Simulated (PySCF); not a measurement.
Run report: CoNF, frequency calculation

CoNF, multiplicity 4, computed with UKS-based PBE0, Co def2-TZVP, N def2-TZVP, F def2-TZVP; non-relativistic Hamiltonian; density fitting (PySCF 2.14.0).

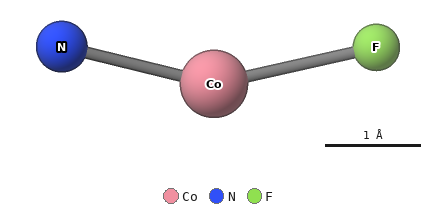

**Figure 1.** The structure as given in the input (ball-and-stick view, seen on its broad side). Sticks mark near contacts.

**Input file**
```python
from pyscf import gto, scf, dft
mol = gto.M(atom='''
Co    -0.104170     0.000000    -0.135395
N     -1.722580     0.000000     0.202594
F      1.595627     0.000000     0.306013''',
    basis={'Co': 'def2-TZVP', 'N': 'def2-TZVP', 'F': 'def2-TZVP'},
    charge=0, spin=3)
mf = dft.UKS(mol, xc='PBE0')
mf.grids.atom_grid = (75, 302)
aux = {'Co': 'def2-universal-JKFIT', 'N': 'def2-universal-JKFIT', 'F': 'def2-universal-JKFIT'}
mf = mf.density_fit(auxbasis=aux)
mf.conv_tol = 1e-09
mf.diis_space = 10
mf.max_cycle = 60
mf.verbose = 4
mf.kernel()
```

The script is an equivalent of the set-up of the self-consistent field. The run itself was carried out by a driver, which started from the orbitals of the step before it where there was one and computed the further properties.

Run on 4 threads of Arm Neoverse V2, 24 GiB of memory available, shared host.

Command:
```bash
OMP_NUM_THREADS=4 python axn.py task.json out
```

**Log**
```
init E= -1536.94907077775
  alpha nocc = 23  HOMO = -0.299964188247266  LUMO = -0.109693892119747
  beta  nocc = 20  HOMO = -0.322975608554239  LUMO = -0.150255460542011
  HOMO = -0.299964188247  LUMO = -0.150255460542  gap/eV = 4.07378
cycle= 1 E= -1536.94907077774  delta_E= 7.5e-12  |g|= 2.61e-06  |ddm|= 1.86e-06
  alpha nocc = 23  HOMO = -0.299964430075358  LUMO = -0.109693560678444
  beta  nocc = 20  HOMO = -0.322975756575959  LUMO = -0.150254973249792
  HOMO = -0.299964430075  LUMO = -0.15025497325  gap/eV = 4.07380
Extra cycle  E= -1536.9490707777  delta_E= 3.73e-11  |g|= 1.31e-05  |ddm|= 5.54e-06
converged SCF energy = -1536.9490707777  <S^2> = 4.2670089  2S+1 = 4.2506512
```

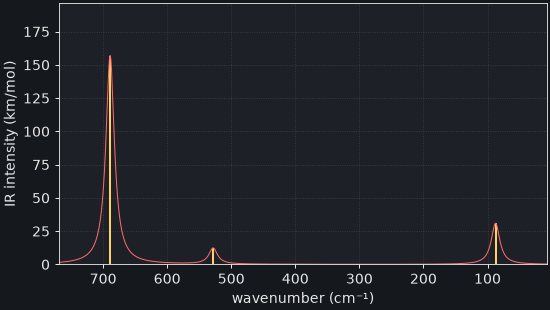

**Figure 2.** Harmonic infrared spectrum, unscaled: sticks (degenerate modes added up, dark ones marked on the axis) with a Lorentzian envelope of 16 cm⁻¹ full width, scaled to the tallest stick. 3 modes from 87 to 689 cm⁻¹, none imaginary. The strongest line is at 689 cm⁻¹ (157 km/mol). All modes, in cm⁻¹ (km/mol): 87 (31), 528 (12.1), 689 (157).

**Summary**

```tsv
quantity	value
outcome	converged
total energy	−1536.949071 hartree
⟨S²⟩	4.267
zero-point energy	0.002972 hartree
dipole moment	1.93 D
wavenumbers, lowest and highest	87 and 689 cm⁻¹
wall time	48 s (CPU time 2.6 min)
peak memory	0.92 GiB
```

**Remarks**

Checks after the run noted: spin contamination. ⟨S²⟩ is 4.27 against 3.75 for a pure state: the solution is spin-contaminated.
